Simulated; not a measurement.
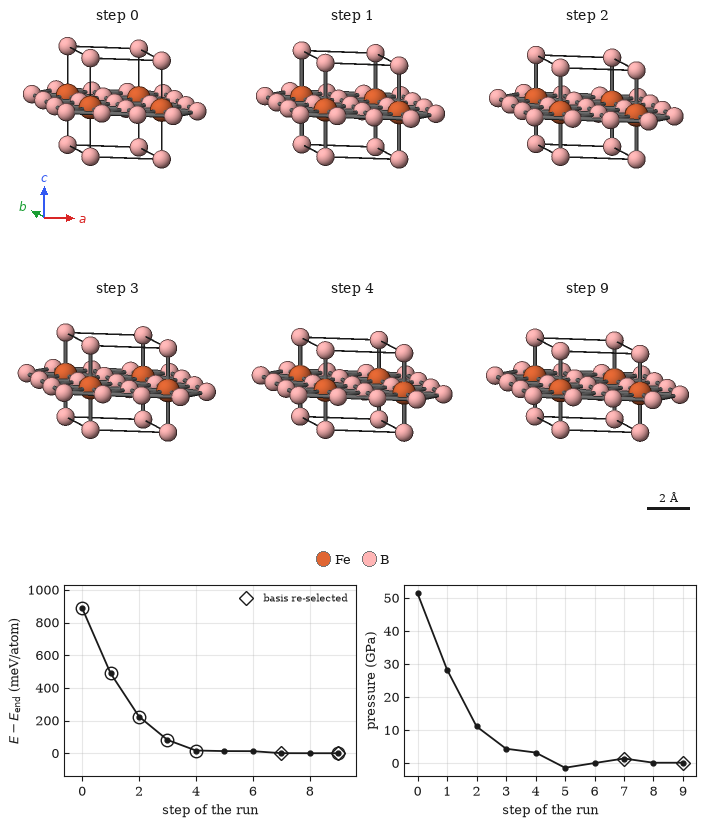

Frames of a relaxation of solid FeB4 (a generated structure, set up in P6/mmm) (coarse preliminary run), marked on the history of the run. A ball-and-stick model of the cell of the calculation, seen slightly off an axis.

Method: DFT PBE, scalar-relativistic, plane waves, PAW. Set-up: plane-wave cutoff 420 eV; k-point mesh 6 × 6 × 4; occupations gaussian; smearing width 0.1 eV; collinear spin; cell and atoms relaxed; force threshold 0.04 eV/Å; at most 70 steps.

> What happens along the run?

No atom moves by more than 0.005 Å relative to the cell. Cell: a = b 3.468 → 3.875 Å (+11.7 %), c 4.771 → 3.804 Å (−20.3 %). Volume −0.5 %. Near-neighbour distances that change, for instance: B–Fe 2.385 → 1.902 Å, B–Fe 1.734 → 1.937 Å, B–B 1.734 → 1.937 Å. New bonds form, among them: B–Fe (2.39 → 1.90 Å). The space group stays P6/mmm (No. 191). Over 7 accepted moves (9 points after the start) the energy falls by 889 meV per atom. All forces vanish by symmetry, so only the cell relaxes. The pressure goes from 51.37 to 0.12 GPa. The SCF was repeated twice at an unchanged geometry on a basis and grid sized afresh for the cell, which shifted the energy by 12.2 meV per atom at most. The program noted that the starting moments weren't kept. From step 0 to 1: volume +1.7 %, energy −399 meV per atom. From step 1 to 2: volume +1.0 %, energy −265 meV per atom. From step 2 to 3: volume −1.6 %, energy −143 meV per atom. From step 3 to 4: volume −2.8 %, energy −64.9 meV per atom. From step 4 to 9: volume +1.4 %, energy −16.7 meV per atom.

```json
{"step": "0", "E − E(0), meV/atom": "0.00", "pressure, GPa": "51.37", "volume, Å³/atom": "9.936", "note": ""}
{"step": "1", "E − E(0), meV/atom": "-399.36", "pressure, GPa": "28.30", "volume, Å³/atom": "10.102", "note": ""}
{"step": "2", "E − E(0), meV/atom": "-664.64", "pressure, GPa": "11.10", "volume, Å³/atom": "10.201", "note": ""}
{"step": "3", "E − E(0), meV/atom": "-807.34", "pressure, GPa": "4.36", "volume, Å³/atom": "10.037", "note": ""}
{"step": "4", "E − E(0), meV/atom": "-872.19", "pressure, GPa": "3.20", "volume, Å³/atom": "9.753", "note": ""}
{"step": "5", "E − E(0), meV/atom": "-875.78", "pressure, GPa": "-1.40", "volume, Å³/atom": "9.901", "note": ""}
{"step": "6", "E − E(0), meV/atom": "-876.24", "pressure, GPa": "0.02", "volume, Å³/atom": "9.839", "note": ""}
{"step": "7", "E − E(0), meV/atom": "-888.45", "pressure, GPa": "1.40", "volume, Å³/atom": "9.839", "note": "same geometry, new basis"}
{"step": "8", "E − E(0), meV/atom": "-888.80", "pressure, GPa": "0.11", "volume, Å³/atom": "9.891", "note": ""}
{"step": "9", "E − E(0), meV/atom": "-888.86", "pressure, GPa": "0.12", "volume, Å³/atom": "9.891", "note": "same geometry, new basis"}
```

Time and hardware: a run of the PBE cell relaxation behind this (5 atoms in its input) took 47 s of wall time on one thread of Arm Neoverse V1, with a peak memory of 0.32 GiB. Command: `dft run input.yaml --threads 1 --pin off --max-ram 2560MiB --backend cpu --events-out ev --progress --plain --runs-dir out`. The host was shared with other jobs. The program was a development build.
